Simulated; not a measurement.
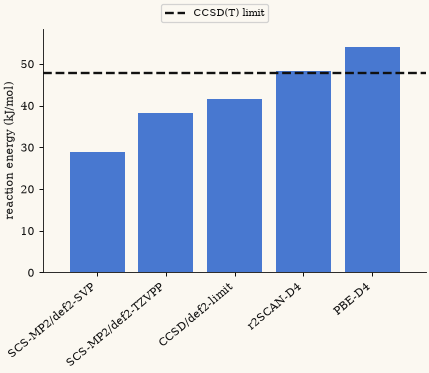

Electronic reaction energy of AlSbH₃OCl ([OH][AlH][SbH][Cl]) + H₂ ([H][H]) → SbH₂Cl ([Cl][SbH2]) + AlH₃O ([OH][AlH2]) (SMILES in brackets) at several levels (functionals in def2-TZVPP unless a basis is named), isolated molecules at PBE0-D4 triple-zeta geometries, minima by their frequencies, no zero-point or thermal terms. The line is frozen-core CCSD(T) at the basis limit (MP2 extrapolated from triple and quadruple zeta, plus CCSD(T) less MP2 in a smaller set). The distance of SCS-MP2/def2-SVP and SCS-MP2/def2-TZVPP to the limit includes basis error. Core potentials past Kr. The limit lies 8.1 kJ/mol from CCSD(T)/def2-TZVPP, so the line itself is uncertain by a part of that.

Question: What range do the values span, the line included?

Answer: From 28.8 kJ/mol (SCS-MP2/def2-SVP) to 54.1 kJ/mol (PBE-D4).

Question: What do zero-point energy and temperature add?

Answer: Zero-point change 5.0 kJ/mol; at 298.15 K and 1 bar the CCSD(T) limit plus thermal terms gives an enthalpy of reaction of 46.9 and a free energy of 37.1 kJ/mol (harmonic PBE0-D4 modes, ideal gas).

Note: outer-core shells are correlated without core-valence functions, which makes the correlated values less sure; spin-orbit coupling is left out, and with Sb it can shift these values; one conformer of each flexible molecule.
